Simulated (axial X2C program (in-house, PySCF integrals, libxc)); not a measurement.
Run report: AtS, relativistic diatomic calculation

AtS, single determinant with Ω = 3/2. Computed at this level: PBE0, two-component X2C with atomic mean-field Coulomb and Gaunt terms, At dyall-cv3z, S dyall-av3z (cores contracted) (axial X2C program (in-house, PySCF integrals, libxc)).

**Key numbers**

| quantity | value |
| --- | --- |
| outcome | converged |
| bond length rₑ | 2.410 Å |
| ωₑ | 369.6 cm⁻¹ |
| energy at the minimum | −23283.80947 hartree |
| depth below the fragments | 1.99 eV |
| hardware | 1 thread of Arm Neoverse V1, 24 GiB of memory available, shared host |
| wall time | 12 s |

**Input**
```
{"zs": [85, 16], "q": 0, "bas": ["dyall-cv3z", "dyall-av3z"], "levels": ["PBE0", "HF", "PW91"], "cc": true, "r0": 2.5, "thr": -1.0, "nmax": 90, "npts": 10, "nst": 2, "ntry": 6}
```

The line is the task of a batch: nuclear charges, charge, bases, the levels to run, a first guess of the distance and further settings. This report covers PBE0 with spin-orbit coupling. The log is that of the reference distance 2.413 Å, started from orbitals converged before.

The run was one of a batch that the task file lists, launched with:
```bash
python <driver script> task.json out
```

**Log**
```
two-component X2C + atomic mean field  PBE0
basis functions 210  fitting functions 1136  grid points 5081
iter        total energy     max residual
   1     -23283.809468464     6.14e-06
   2     -23283.809468470     4.69e-06
   3     -23283.809468472     2.93e-06
converged
one-electron -32351.20118449  Coulomb 9238.94757388  exact exchange -109.97012423  xc functional -336.80616314  nuclear repulsion 298.25155692  atomic mean-field constant -23.03112741
```

**The points of the curve**

| R (Å) | E (hartree) | dipole (D; origin at the first atom, positive when the second is positive) | highest filled (eV) | lowest empty (eV) |
| --- | --- | --- | --- | --- |
| 2.099 | −23283.769513 | −2.60 | −5.99 | −3.57 |
| 2.196 | −23283.793226 | −2.71 | −6.18 | −3.75 |
| 2.268 | −23283.803124 | −2.76 | −6.31 | −3.86 |
| 2.341 | −23283.808122 | −2.77 | −6.43 | −3.97 |
| 2.413 | −23283.809468 | −2.76 | −6.55 | −4.07 |
| 2.498 | −23283.807732 | −2.72 | −6.68 | −4.17 |
| 2.582 | −23283.803565 | −2.65 | −6.78 | −4.26 |
| 2.691 | −23283.796020 | −2.54 | −6.90 | −4.34 |
| 2.823 | −23283.785257 | −2.40 | −6.99 | −4.39 |
| 3.016 | −23283.769566 | −2.21 | −7.02 | −4.43 |

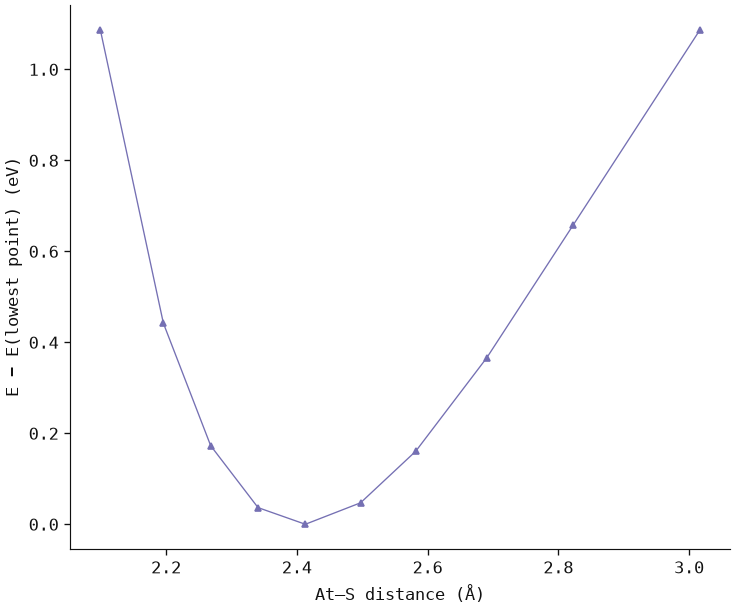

Energy at 10 bond lengths, for one set of occupations held fixed; the line joins the points. A polynomial of degree 6 through 9 points gives rₑ = 2.410 Å, ωₑ = 369.6 cm⁻¹, ωₑxₑ = 1.4 cm⁻¹ and Bₑ = 0.1046 cm⁻¹. The minimum lies 1.99 eV below At + S, each computed as one determinant at the same level.

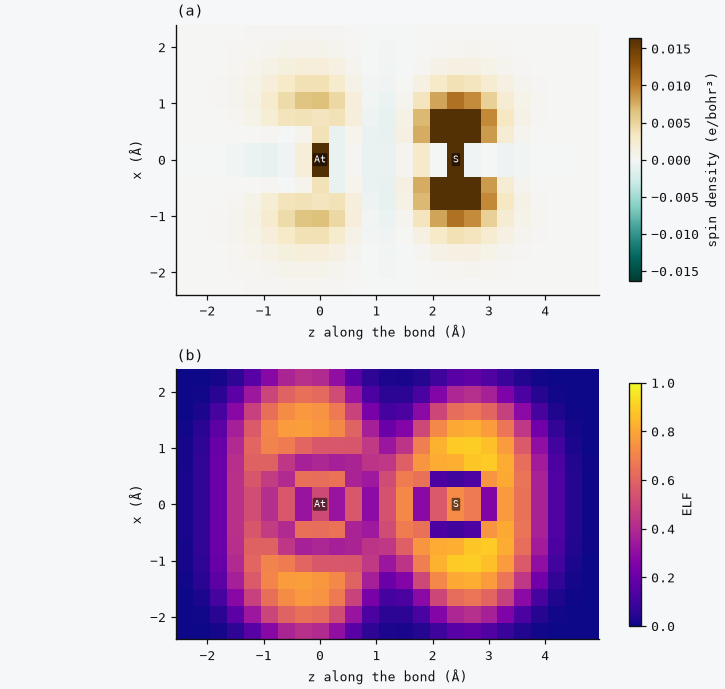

(a) spin density; (b) electron localisation function, in a plane that holds the axis, at 2.41 Å, on points 0.3 Å apart (one half computed, the other mirrored); the structure near the nuclei is finer than these points.

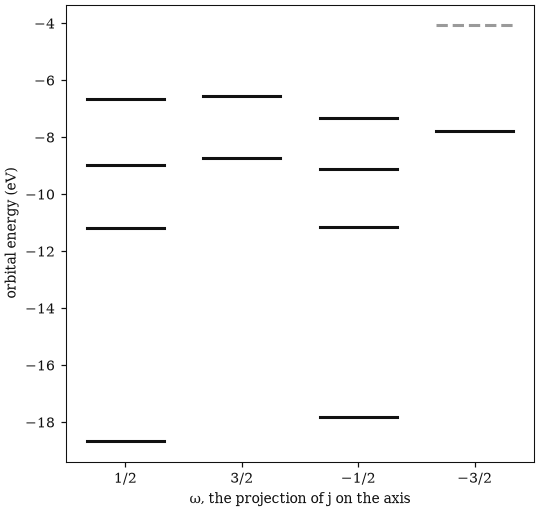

Orbital energies near the frontier at 2.41 Å, filled (solid) and empty (dashed). The highest filled spinor (3/2; 50 % At p, 41 % S p) lies at −6.55 eV, the lowest empty one (−3/2; 61 % S p, 31 % At p) at −4.07 eV.
